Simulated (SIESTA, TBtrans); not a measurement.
# 21 atomic layers of ZnSe(001), Se-terminated, between Ag(100) leads (relaxed at zero bias, lead layers held): electron transport

A study of how the conductance of 21 atomic layers of ZnSe(001), Se-terminated, between Ag(100) leads (relaxed at zero bias, lead layers held) changes with the level of theory. The current runs along the third cell vector; the first and last atoms are layers of the leads.

Program: SIESTA 5.4.2 and TBtrans 5.4.2. Level of theory: PBE, numerical atomic orbitals (DZP), PseudoDojo norm-conserving files converted to PSML; other levels are named step by step, in the first sound run; inputs show where later runs differ. Results are calculated unless marked as measured.

**1. Starting point**

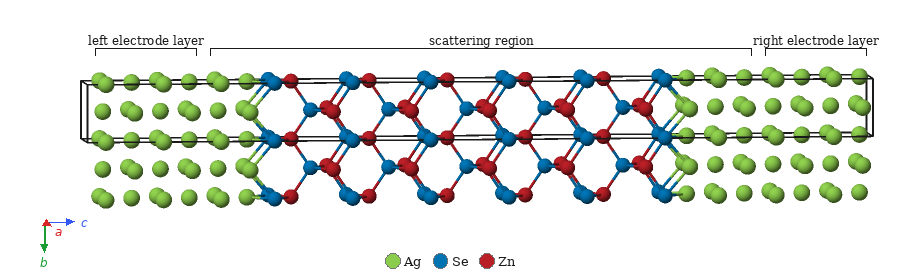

Start, viewed from the side, with the c axis across the page; silver green, selenium blue, zinc red. 1×2×1 cells are drawn. Some periodic images of atoms are drawn too.

The cell holds 47 atoms: 26 Ag, 11 Se and 10 Zn. Its edges and angles: a = 4.150 Å, b = 4.150 Å, c = 56.568 Å, α = 90.0°, β = 90.0°, γ = 90.0°. Regions: left electrode layer, 8 atoms (8 Ag); scattering region, 31 atoms (10 Ag, 11 Se and 10 Zn); right electrode layer, 8 atoms (8 Ag). The structure's axis is c.

**2. Relaxing the channel**

Contact distances set the coupling to the leads, so they are relaxed before any transport step; the lead layers are held so that they stay copies of the electrode cell.

The input, RELAX.fdf:

```
SystemLabel RELAX
NumberOfAtoms 47
NumberOfSpecies 3
%block ChemicalSpeciesLabel
  1 47 Ag
  2 34 Se
  3 30 Zn
%endblock ChemicalSpeciesLabel
LatticeConstant 1.0 Ang
%block LatticeVectors
  4.150000 0.000000 0.000000
  0.000000 4.150000 0.000000
  0.000000 0.000000 56.567674
%endblock LatticeVectors
AtomicCoordinatesFormat Ang
%block AtomicCoordinatesAndAtomicSpecies
  0.000000 0.000000 1.037500 1
  2.075000 2.075000 1.037500 1
  2.075000 0.000000 3.112500 1
  0.000000 2.075000 3.112500 1
  0.000000 0.000000 5.187500 1
  2.075000 2.075000 5.187500 1
  2.075000 0.000000 7.262500 1
  0.000000 2.075000 7.262500 1
  0.000000 0.000000 9.337500 1
  2.075000 2.075000 9.337500 1
  2.075000 0.000000 11.412500 1
  0.000000 2.075000 11.412500 1
  0.000000 0.000000 13.186556 2
  2.075000 0.000000 14.592534 3
  2.075000 2.075000 15.998512 2
  0.000000 2.075000 17.404490 3
  0.000000 0.000000 18.810468 2
  2.075000 0.000000 20.216447 3
  2.075000 2.075000 21.622425 2
  0.000000 2.075000 23.028403 3
  0.000000 0.000000 24.434381 2
  2.075000 0.000000 25.840359 3
  2.075000 2.075000 27.246337 2
  0.000000 2.075000 28.652315 3
  0.000000 0.000000 30.058293 2
  2.075000 0.000000 31.464271 3
  2.075000 2.075000 32.870249 2
  0.000000 2.075000 34.276227 3
  0.000000 0.000000 35.682205 2
  2.075000 0.000000 37.088184 3
  2.075000 2.075000 38.494162 2
  0.000000 2.075000 39.900140 3
  0.000000 0.000000 41.306118 2
  2.075000 0.000000 43.080174 1
  0.000000 2.075000 43.080174 1
  0.000000 0.000000 45.155174 1
  2.075000 2.075000 45.155174 1
  2.075000 0.000000 47.230174 1
  0.000000 2.075000 47.230174 1
  0.000000 0.000000 49.305174 1
  2.075000 2.075000 49.305174 1
  2.075000 0.000000 51.380174 1
  0.000000 2.075000 51.380174 1
  0.000000 0.000000 53.455174 1
  2.075000 2.075000 53.455174 1
  2.075000 0.000000 55.530174 1
  0.000000 2.075000 55.530174 1
%endblock AtomicCoordinatesAndAtomicSpecies
XC.Functional GGA
XC.Authors PBE
PAO.BasisSize DZP
PAO.EnergyShift 0.01 Ry
PAO.SplitNorm 0.15
Mesh.Cutoff 200 Ry
ElectronicTemperature 1200 K
Spin non-polarized
MaxSCFIterations 100
SCF.MustConverge false
SCF.DM.Tolerance 0.001
SCF.H.Tolerance 0.01 eV
SCF.Mixer.Method Pulay
SCF.Mixer.Weight 0.1
SCF.Mixer.History 8
WriteMullikenPop 1
%block kgrid.MonkhorstPack
  3 0 0 0.0
  0 3 0 0.0
  0 0 1 0.0
%endblock kgrid.MonkhorstPack
MD.TypeOfRun Broyden
MD.Steps 14
MD.MaxForceTol 0.1 eV/Ang
MD.MaxDispl 0.15 Ang
Geometry.Must.Converge false
WriteForces true
WriteMDXmol true
%block Geometry.Constraints
  atom [1 -- 8]
  atom [40 -- 47]
%endblock Geometry.Constraints
```

Started as:

```sh
$ OMP_NUM_THREADS=1 mpirun -n 4 siesta RELAX.fdf > relax.out
```

Log:

```text
[set-up: chosen lines alone; mixer, timer, moment and ruler lines and repeats of a warning are left out throughout]
                           *  WELCOME TO SIESTA  *
reinit: Reading from file RELAX.fdf
reinit: System Label: RELAX
Semicore shell(s) with  8 electrons included in the valence for Ag
Semicore shell(s) with 10 electrons included in the valence for Se
Semicore shell(s) with  8 electrons included in the valence for Zn
%block PAO.Basis                 # Define Basis set
# WARNING: This information might be incomplete!
Ag                    5                    # Species label, number of l-shells
 n=4   0   1                         # n, l, Nzeta
   2.481
   1.000
 n=5   0   2                         # n, l, Nzeta
   6.899      5.057
   1.000      1.000
 n=4   1   1                         # n, l, Nzeta
   2.799
   1.000
 n=5   1   1                         # n, l, Nzeta
   6.899
   1.000
 n=4   2   2                         # n, l, Nzeta
   4.369      2.859
   1.000      1.000
Se                    4                    # Species label, number of l-shells
 n=4   0   2                         # n, l, Nzeta
   4.566      3.195
   1.000      1.000
 n=4   1   2                         # n, l, Nzeta
   5.831      4.139
   1.000      1.000
 n=3   2   1                         # n, l, Nzeta
   2.360
   1.000
 n=4   2   1                         # n, l, Nzeta
   5.831
   1.000
Zn                    5                    # Species label, number of l-shells
 n=3   0   1                         # n, l, Nzeta
   2.063
   1.000
 n=4   0   2                         # n, l, Nzeta
   5.524      3.917
   1.000      1.000
 n=3   1   1                         # n, l, Nzeta
   2.281
   1.000
 n=4   1   1                         # n, l, Nzeta
   5.524
   1.000
 n=3   2   2                         # n, l, Nzeta
   3.525      2.132
   1.000      1.000
%endblock PAO.Basis
siesta: System type = bulk
initatomlists: Number of atoms, orbitals, and projectors:     47   882   846
redata: Spin configuration                          = none
redata: Mesh Cutoff                                 =   200.0000 Ry
redata: Max. number of SCF Iter                     =      100
Total number of electrons:   870.000000
siesta: k-grid: Number of k-points = 5
  [ 1 -- 8 ]
  [ 40 -- 47 ]
                        Begin Broyden opt. move =      0
Attempting to read DM from file... Failed...
InitMesh: MESH = 36 x 36 x 486 = 629856
InitMesh: Mesh cutoff (required, used) =   200.000   204.004 Ry
[...]
iscf     Eharris(eV)        E_KS(eV)     FreeEng(eV)     dDmax    Ef(eV) dHmax(eV)
   scf:    1  -201729.399748  -202431.755534  -202432.889768  1.524188 -0.120686 85.902738
   scf:    2   -25192.927781  -144298.055220  -144299.932123  4.631751  0.830554**********
   scf:    3  -200497.907842  -202560.571706  -202560.963710  4.766406 -0.759403 72.880535
   scf:    4  -202477.716395  -202655.285906  -202655.810620  0.150374 -0.843132 66.856342
   scf:    5  -202835.604395  -202770.421123  -202770.928256  0.448184 -1.534762 17.820646
   scf:    6  -202614.940069  -202725.885386  -202726.325159  0.136735 -1.691450 61.146387
   scf:    7  -202790.566798  -202786.187863  -202786.654331  0.126111 -1.823687  6.795171
   scf:    8  -202787.675592  -202787.008738  -202787.477064  0.016929 -1.842397  6.238971
   scf:    9  -202789.690824  -202788.837481  -202789.301088  0.066780 -1.978167  4.789871
   scf:   10  -202788.887435  -202788.987693  -202789.449947  0.025077 -2.035001  3.844226
   scf:   11  -202788.324135  -202788.746189  -202789.211210  0.023086 -2.176381  4.325193
   scf:   12  -202789.224072  -202789.220129  -202789.684180  0.039580 -2.210167  1.592631
[... 49 or more further cycles, with the geometry moves between them ...]
   scf:    3  -203334.089252  -202700.691112  -202701.102692 20.588597 -2.504184 73.332892
   scf:    4  -202800.181439  -202779.381003  -202779.807701  0.204698 -2.342073 25.381177
   scf:    5  -202784.527406  -202786.883479  -202787.334927  0.030492 -2.369801 13.698762
   scf:    6  -202787.896308  -202789.119185  -202789.578556  0.018217 -2.356709  4.497358
   scf:    7  -202789.442301  -202789.353910  -202789.818500  0.006406 -2.322379  1.807441
   scf:    8  -202789.381413  -202789.370340  -202789.834756  0.002825 -2.306797  1.533818
   scf:    9  -202789.418722  -202789.402999  -202789.867900  0.002490 -2.299819  0.643247
   scf:   10  -202789.396715  -202789.400382  -202789.865422  0.000561 -2.300629  0.781851
   scf:   11  -202789.407946  -202789.408324  -202789.873714  0.001713 -2.296625  0.076027
   scf:   12  -202789.408557  -202789.408557  -202789.874005  0.001060 -2.297666  0.032082
   scf:   13  -202789.408583  -202789.408573  -202789.874021  0.000090 -2.297657  0.016108
   scf:   14  -202789.408630  -202789.408602  -202789.874032  0.000177 -2.297719  0.008353
SCF Convergence by DM+H criterion
max |DM_out - DM_in|         :     0.0001768794
max |H_out - H_in|      (eV) :     0.0083527763
SCF cycle converged after 14 iterations
[...]
siesta: E_KS(eV) =          -202789.4086
[...]
Max    0.093765    constrained
[...]
outcoor: Relaxed atomic coordinates (Ang):
[...]
siesta: Final energy (eV):
siesta:  Band Struct. =  -30434.332778
siesta:       Kinetic =   86281.218657
siesta:       Hartree =  212561.849961
siesta:         Edftu =       0.000000
siesta:       Eso     =       0.000000
siesta:    Ext. field =       0.000000
siesta:         Exch. =  -28172.159878
siesta:         Corr. =   -1587.785295
siesta:     Bulk bias =       0.000000
siesta:   Exch.-corr. =  -29759.945173
siesta:  Ion-electron = -516125.348162
siesta:       Ion-ion =   44252.816114
siesta:       Ekinion =       0.000000
siesta: D3 dispersion =       0.000000
siesta:         Total = -202789.408602
siesta:         Fermi =      -2.297719
[...]
WARNING: BASIS_ENTHALPY and BASIS_HARRIS_ENTHALPY files are deprecated. They will be removed in future releases.
[...]
Job completed
Job completed
```

Elapsed: 6.6 min, on 4 MPI ranks of Arm Neoverse V1, shared host; peak memory 1.1 GiB.

The steps of the relaxation:

```tsv
step	energy less that of the first step (eV)
1	0.0000
2	-0.0309
3	-0.1005
4	-0.1119
```

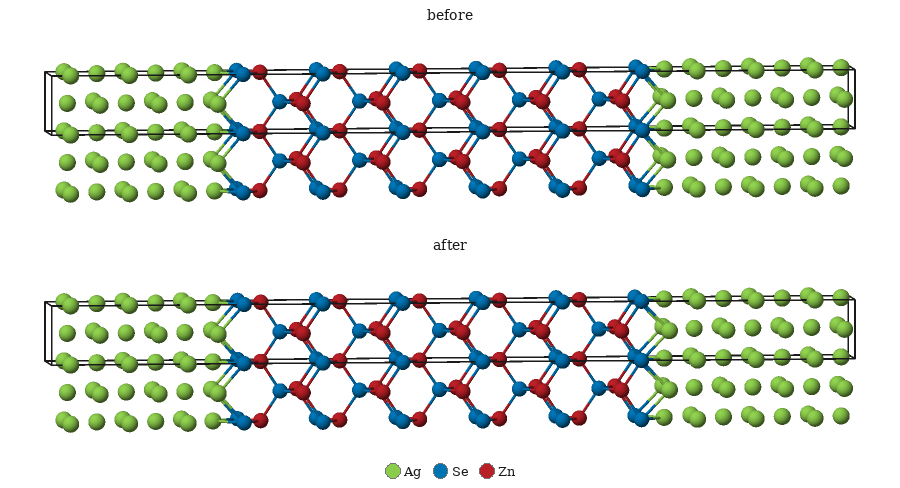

Before and after, at one scale.

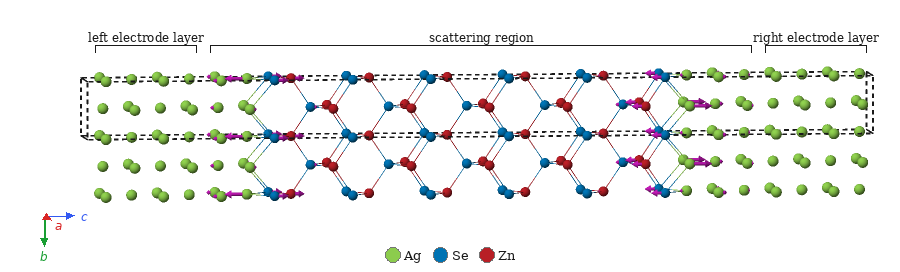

Displacements in the relaxation, exaggerated; the longest in the cell stands for 0.12 Å. 1×2×1 cells are drawn. Some periodic images of atoms are drawn too.

The atoms that moved most (Å):

```tsv
atom	dx	dy	dz	length
Ag11	0.000	0.000	-0.122	0.122
Ag35	0.000	0.000	0.121	0.121
Se33	0.000	0.000	-0.069	0.069
Zn32	0.000	0.000	-0.068	0.068
Se13	0.000	0.000	0.068	0.068
Zn14	0.000	0.000	0.065	0.065
Ag9	0.000	0.000	-0.027	0.027
Ag36	0.000	0.000	0.026	0.026
```

This step gave:

```yaml
free_energy: -202789.8740 eV
fermi_energy: -2.298 eV
orbitals: 882
largest_force_component_on_a_free_atom: 0.09377 eV/Å
geometry_steps: 5
```

The path lists 4 of the run's 5 geometries; the energy of the last one is missing from the table. From the first geometry to the last the energy changes by -0.135 eV.

**3. One principal layer of the lead**

This step: PBE, numerical atomic orbitals (DZP), PseudoDojo norm-conserving files converted to PSML; periodic bulk run (SIESTA 5.4.2).

System of this step: principal layer of the lead. The cell holds 8 atoms: 8 Ag. Its edges and angles: a = 4.150 Å, b = 4.150 Å, c = 8.300 Å, α = 90.0°, β = 90.0°, γ = 90.0°. The structure's axis is c.

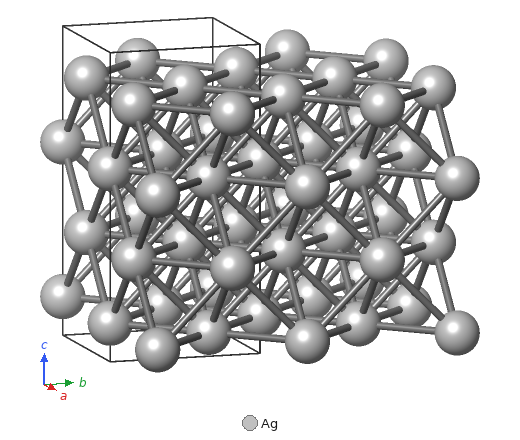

The cell of this step (silver light grey). 2×2×1 cells are drawn. Some periodic images of atoms are drawn too.

First the electrode alone: a periodic run of one principal layer, saved for the self-energies. Its Fermi level is the reference for all that follows.

The input, ELEC.fdf:

```
SystemLabel ELEC
NumberOfAtoms 8
NumberOfSpecies 3
%block ChemicalSpeciesLabel
  1 47 Ag
  2 34 Se
  3 30 Zn
%endblock ChemicalSpeciesLabel
LatticeConstant 1.0 Ang
%block LatticeVectors
  4.150000 0.000000 0.000000
  0.000000 4.150000 0.000000
  0.000000 0.000000 8.300000
%endblock LatticeVectors
AtomicCoordinatesFormat Ang
%block AtomicCoordinatesAndAtomicSpecies
  0.000000 0.000000 1.037500 1
  2.075000 2.075000 1.037500 1
  2.075000 0.000000 3.112500 1
  0.000000 2.075000 3.112500 1
  0.000000 0.000000 5.187500 1
  2.075000 2.075000 5.187500 1
  2.075000 0.000000 7.262500 1
  0.000000 2.075000 7.262500 1
%endblock AtomicCoordinatesAndAtomicSpecies
XC.Functional GGA
XC.Authors PBE
PAO.BasisSize DZP
PAO.EnergyShift 0.01 Ry
PAO.SplitNorm 0.15
Mesh.Cutoff 300 Ry
ElectronicTemperature 300 K
Spin non-polarized
MaxSCFIterations 200
SCF.MustConverge true
SCF.DM.Tolerance 0.0001
SCF.H.Tolerance 0.001 eV
SCF.Mixer.Method Pulay
SCF.Mixer.Weight 0.05
SCF.Mixer.History 10
WriteMullikenPop 1
%block kgrid.MonkhorstPack
  6 0 0 0.0
  0 6 0 0.0
  0 0 12 0.0
%endblock kgrid.MonkhorstPack
Diag.ParallelOverK true
TS.HS.Save true
TS.DE.Save true
```

Started as:

```sh
$ OMP_NUM_THREADS=1 mpirun -n 4 siesta ELEC.fdf > periodic.lead.out
```

Log:

```text
[set-up: chosen lines alone; mixer, timer, moment and ruler lines and repeats of a warning are left out throughout]
                           *  WELCOME TO SIESTA  *
reinit: Reading from file ELEC.fdf
reinit: System Label: ELEC
Semicore shell(s) with  8 electrons included in the valence for Ag
Semicore shell(s) with 10 electrons included in the valence for Se
Semicore shell(s) with  8 electrons included in the valence for Zn
%block PAO.Basis                 # Define Basis set
# WARNING: This information might be incomplete!
Ag                    5                    # Species label, number of l-shells
 n=4   0   1                         # n, l, Nzeta
   2.481
   1.000
 n=5   0   2                         # n, l, Nzeta
   6.899      5.057
   1.000      1.000
 n=4   1   1                         # n, l, Nzeta
   2.799
   1.000
 n=5   1   1                         # n, l, Nzeta
   6.899
   1.000
 n=4   2   2                         # n, l, Nzeta
   4.369      2.859
   1.000      1.000
Se                    4                    # Species label, number of l-shells
 n=4   0   2                         # n, l, Nzeta
   4.566      3.195
   1.000      1.000
 n=4   1   2                         # n, l, Nzeta
   5.831      4.139
   1.000      1.000
 n=3   2   1                         # n, l, Nzeta
   2.360
   1.000
 n=4   2   1                         # n, l, Nzeta
   5.831
   1.000
Zn                    5                    # Species label, number of l-shells
 n=3   0   1                         # n, l, Nzeta
   2.063
   1.000
 n=4   0   2                         # n, l, Nzeta
   5.524      3.917
   1.000      1.000
 n=3   1   1                         # n, l, Nzeta
   2.281
   1.000
 n=4   1   1                         # n, l, Nzeta
   5.524
   1.000
 n=3   2   2                         # n, l, Nzeta
   3.525      2.132
   1.000      1.000
%endblock PAO.Basis
siesta: System type = bulk
initatomlists: Number of atoms, orbitals, and projectors:      8   152   144
redata: Spin configuration                          = none
redata: Mesh Cutoff                                 =   300.0000 Ry
redata: Max. number of SCF Iter                     =      200
Total number of electrons:   152.000000
siesta: k-grid: Number of k-points = 240
Attempting to read DM from file... Failed...
InitMesh: MESH = 48 x 48 x 90 = 207360
InitMesh: Mesh cutoff (required, used) =   300.000   324.961 Ry
[...]
iscf     Eharris(eV)        E_KS(eV)     FreeEng(eV)     dDmax    Ef(eV) dHmax(eV)
   scf:    1   -33626.765966   -33702.367965   -33702.377704  1.337438 -0.231572 13.179161
   scf:    2   -33720.193649   -33711.501987   -33711.512047  0.179377 -0.526206 11.363731
   scf:    3   -33748.043763   -33737.054961   -33737.061455  0.850529 -1.933627  0.555335
   scf:    4   -33736.408120   -33736.864621   -33736.870431  0.087527 -2.103785  1.002022
   scf:    5   -33737.217442   -33737.090571   -33737.097038  0.108393 -2.141066  0.178286
   scf:    6   -33737.091818   -33737.094392   -33737.100808  0.011917 -2.100508  0.074583
   scf:    7   -33737.095800   -33737.095522   -33737.101974  0.007305 -2.106330  0.007785
mix: Pulay -- inversion failed, > SVD [rank/size] 3 / 6
   scf:    8   -33737.095524   -33737.095523   -33737.101975  0.000057 -2.106058  0.007202
   scf:    9   -33737.095532   -33737.095528   -33737.101979  0.000145 -2.106015  0.005878
   scf:   10   -33737.095534   -33737.095531   -33737.101982  0.000119 -2.105980  0.004802
   scf:   11   -33737.095535   -33737.095533   -33737.101983  0.000097 -2.105953  0.003923
   scf:   12   -33737.095536   -33737.095535   -33737.101985  0.000100 -2.105977  0.003268
   scf:   13   -33737.095541   -33737.095539   -33737.101987  0.000335 -2.105829  0.000022
   scf:   14   -33737.095539   -33737.095539   -33737.101987  0.000000 -2.105829  0.000021
SCF Convergence by DM+H criterion
max |DM_out - DM_in|         :     0.0000002941
max |H_out - H_in|      (eV) :     0.0000211428
SCF cycle converged after 14 iterations
[...]
siesta: E_KS(eV) =           -33737.0955
[...]
Max    0.000479    constrained
[...]
siesta: Final energy (eV):
siesta:  Band Struct. =   -4818.943454
siesta:       Kinetic =   11528.622797
siesta:       Hartree =    7948.866836
siesta:         Edftu =       0.000000
siesta:       Eso     =       0.000000
siesta:    Ext. field =       0.000000
siesta:         Exch. =   -4763.548441
siesta:         Corr. =    -275.729129
siesta:     Bulk bias =       0.000000
siesta:   Exch.-corr. =   -5039.277570
siesta:  Ion-electron =  -28027.602796
siesta:       Ion-ion =  -20147.704805
siesta:       Ekinion =       0.000000
siesta: D3 dispersion =       0.000000
siesta:         Total =  -33737.095539
siesta:         Fermi =      -2.105829
[...]
WARNING: BASIS_ENTHALPY and BASIS_HARRIS_ENTHALPY files are deprecated. They will be removed in future releases.
[...]
Mulliken Atomic Populations:
Atom #   charge [q] valence [e]  Species
     1    -0.000000   19.000000  Ag
     2     0.000000   19.000000  Ag
     3    -0.000000   19.000000  Ag
     4     0.000000   19.000000  Ag
     5    -0.000000   19.000000  Ag
     6     0.000000   19.000000  Ag
     7    -0.000000   19.000000  Ag
     8     0.000000   19.000000  Ag
--------------------
 Total     0.000000
[...]
Job completed
Job completed
```

It took 26 s on 4 MPI ranks; peak memory 0.83 GiB.

This step gave:

| Item | Value |
| --- | --- |
| free energy | -33737.1020 eV |
| Fermi energy | -2.106 eV |
| orbitals | 152 |
| largest coupling past the next principal layer | 0 eV |

SIESTA lists orbital radii in bohr. The longest on the lead's atoms, 6.90 bohr, is 3.65 Å, so two such orbitals overlap up to 7.30 Å; the nearest atoms of layers two apart are 10.58 Å apart. The projectors of the pseudopotentials let the Hamiltonian reach a little farther than the overlap.

A principal layer may touch only the next one. The stored Hamiltonian has no element past the next layer.

[end of part 1 of 3]

[Logs are printed without paths, hosts, clocks, repeated set-up lines and the standing remarks that a program may print on its own settings, such as how far it seeks lower states.]

[Hosts, paths, dates, database ids (printed as entryN), source tags and the programs' standing remarks are cut or masked in the printed files.]

[The hand estimate by Mott's formula is printed only where it lies within 25 % of the full integral.]
